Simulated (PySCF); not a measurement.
C$_{6}$H$_{8}$OS$_{2}$Si

The calculation's input:

```
{"job": {"kind": "nmr", "xc": "PBE0", "basis": "pcSseg-1"}, "charge": 0, "multiplicity": 1}
O      0.995911     1.859841    -0.222573
C      0.190734     0.969590    -0.129414
C     -1.281938     0.836984    -0.452346
C     -1.843970    -0.011069     0.695272
S     -3.620895    -0.356668     0.456799
C     -0.949318    -1.122452     0.175515
C     -0.817538    -0.463822    -1.156881
C      0.380818    -0.481390    -0.153029
S      1.937498    -1.294780    -0.213423
Si     3.274174     0.425317    -0.387048
H     -1.838208     1.656321    -0.887734
H     -1.686610     0.354053     1.711987
H     -3.687642    -1.316354     1.376541
H     -1.007612    -2.173911     0.399151
H     -0.828488    -0.790812    -2.175113
H      4.512700    -0.341657    -0.497848
H      3.005078     1.099002    -1.643909
H      3.256548     1.158124     0.863693
```

Command:

```sh
OMP_NUM_THREADS=1 python probes_run.py task.json out
```

Geometry: GFN2-xTB.

Level of theory: PySCF 2.14.0, PBE0/pcSseg-1, SCF density, gas phase, non-relativistic.

Question: What can the converged electron density and electron localisation function tell about the bonding?

Answer: C–O (1.20 Å): ρ at the midpoint is about 3.3 e/Å³; the ELF peaks at about 0.85 between the atoms: a short, multiple covalent bond.
C–C (1.46 Å): ρ is about 1.9 e/Å³ halfway; the ELF peaks at about 0.95 between the atoms (a covalent bond).
C–S (1.76 Å): ρ at the midpoint is about 1.3 e/Å³; the ELF peaks at about 0.90 between the atoms (a shared electron pair).
Si–S (2.19 Å): ρ is about 0.78 e/Å³ halfway; the ELF peaks at about 0.95 between the atoms (a covalent bond).

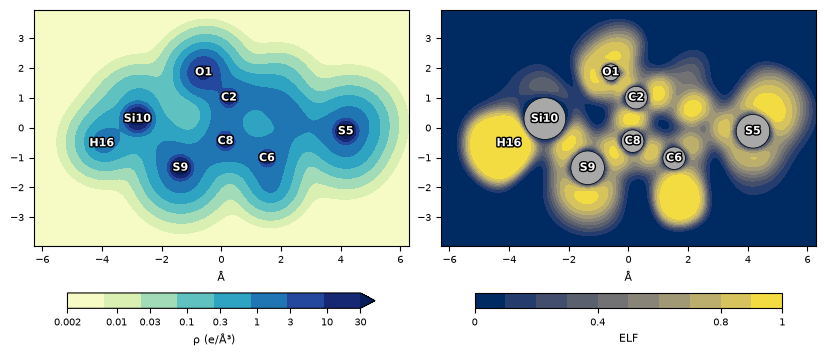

Computed electron density and electron localisation function on the plane of atoms O1, C2 and C8, in this order. Grey discs cover the atomic cores in the ELF map. 

Cost: the PBE0/pcSseg-1 NMR shielding run behind this (18 atoms in its input) took 59 s on one thread of Arm Neoverse V2, with a peak memory of 1 GiB. The host was shared with other jobs, which can slow a run.
